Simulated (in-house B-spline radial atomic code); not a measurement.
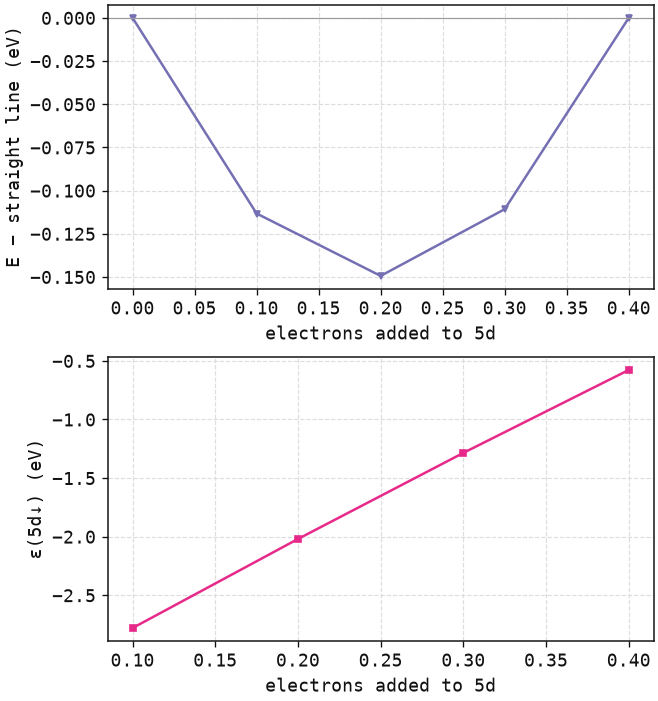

The calculation used an in-house B-spline radial code at this level: scalar-relativistic (spin-free one-electron X2C) BLYP, spin-polarised, spherical fractional occupations, Fermi nucleus, basis-set limit. The occupation of the 5d shell is varied from Re ([Xe] 4f14 5d5 6s2 (high spin)) to Re with charge -0.4 ([Xe] 4f14 5d5.4 6s2 (5d: 5 up, 0.4 down)), with spherical fractional occupations. The plot shows the total energy less the straight line between the end points, and the eigenvalue of 5d↓.

Q: What does the shape say about the method?

A: The curve is convex (below the straight line), with the largest deviation among the points computed, −0.15 eV, at 0.2. The eigenvalue, which is the slope of the energy (Janak's theorem), moves from −2.78 eV at 0.1 to −0.578 eV at 0.4. Convexity is the mark of the delocalisation error, which puts fractional charges too low; for p, d and f shells the spherical spreading of the fraction adds to it. One end point is itself fractional, so the deviation from the line between whole numbers would be larger.

Timing: 5 timed runs behind this took 0.21 to 0.31 s of wall time each (median 0.22 s), on one thread (processor not recorded).
